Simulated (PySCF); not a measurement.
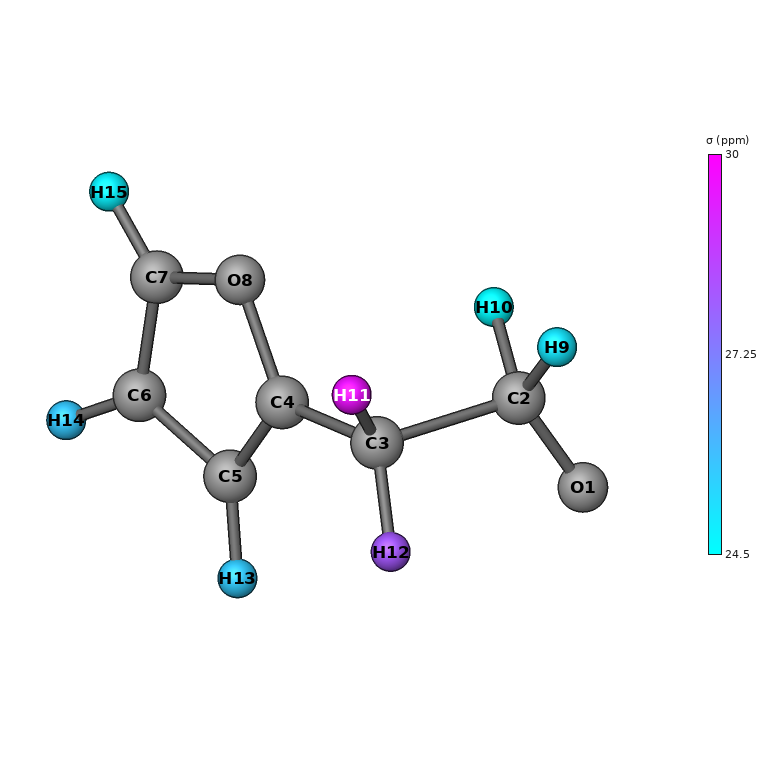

Atoms are coloured by their isotropic NMR shieldings (H only, the others grey). Charge −1, singlet. Geometry: a frame of a GFN2-xTB molecular-dynamics simulation, not a minimum. Properties computed with GIAO PBE0/pcSseg-1 NMR shielding, non-relativistic, gas phase (PySCF 2.14.0).

List the isotropic NMR shieldings of the H atoms.

```json
{"atom": "H9", "σ (ppm)": "25.01"}
{"atom": "H10", "σ (ppm)": "24.60"}
{"atom": "H11", "σ (ppm)": "29.61"}
{"atom": "H12", "σ (ppm)": "28.08"}
{"atom": "H13", "σ (ppm)": "25.61"}
{"atom": "H14", "σ (ppm)": "25.67"}
{"atom": "H15", "σ (ppm)": "24.77"}
```

The PBE0/pcSseg-1 NMR shielding run behind this (15 atoms in its input) took 19 s of wall time on one thread (processor not recorded).
